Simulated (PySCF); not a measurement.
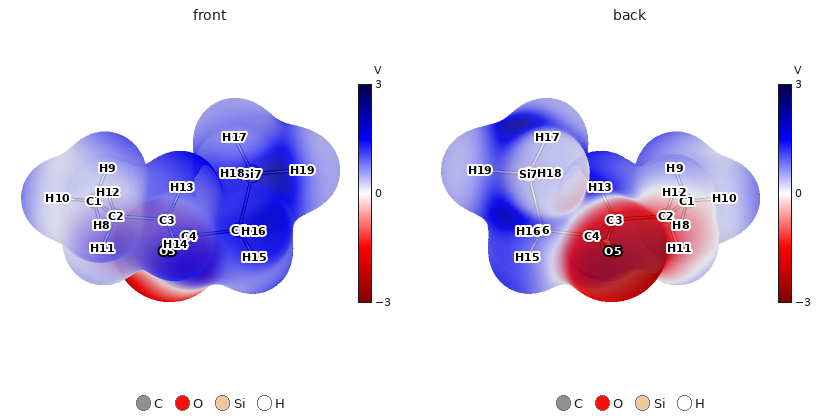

*C$_{5}$H$_{12}$OSi. The electrostatic potential painted on the density surface at 0.004 e/bohr³, seen from the front and from behind; the colour scale runs from red (negative) to blue (positive).*

Geometry: GFN2-xTB.

Computed with PySCF 2.14.0, B3LYP/pcSseg-1, SCF density, in a dimethylsulfoxide solvent model, non-relativistic.

Input

```
{"job": {"xc": "B3LYP", "basis": "pcSseg-1", "solvent": "dimethylsulfoxide", "kind": "nmr", "pop": true}, "charge": 0, "multiplicity": 1}
C      2.975775     0.293928     0.223442
C      1.698434    -0.444176     0.599799
C      0.562777    -0.140392    -0.372968
C     -0.706806    -0.898707    -0.043223
O     -0.738706    -1.806486     0.753977
C     -1.924888    -0.408692    -0.750597
Si    -2.825954     0.846087     0.382851
H      3.309898     0.001275    -0.770019
H      2.811697     1.369876     0.226328
H      3.769247     0.067247     0.931150
H      1.877335    -1.520521     0.607514
H      1.388089    -0.158287     1.606755
H      0.339124     0.929253    -0.384226
H      0.859065    -0.421866    -1.388431
H     -2.600739    -1.243565    -0.930737
H     -1.670821     0.057906    -1.700292
H     -1.949448     2.004503     0.581182
H     -3.141443     0.218038     1.660264
H     -4.042442     1.263830    -0.315611
```

Launched as:

```sh
OMP_NUM_THREADS=1 python ens_run.py task.json out
```

**Where is the surface potential most negative and most positive?**

The most negative region (about −2.4 V) lies over O5, the most positive (about +2.2 V) over Si7. O5 is a likely acceptor of a hydrogen bond.

**How polar is the molecule by this calculation?**

Its dipole moment is 3.74 D.

The B3LYP/pcSseg-1 NMR shielding run behind this (19 atoms in its input) needed 35 s of wall time on one thread of Arm Neoverse V1, with a peak memory of 0.95 GiB. The host was shared with other jobs, which can slow a run.
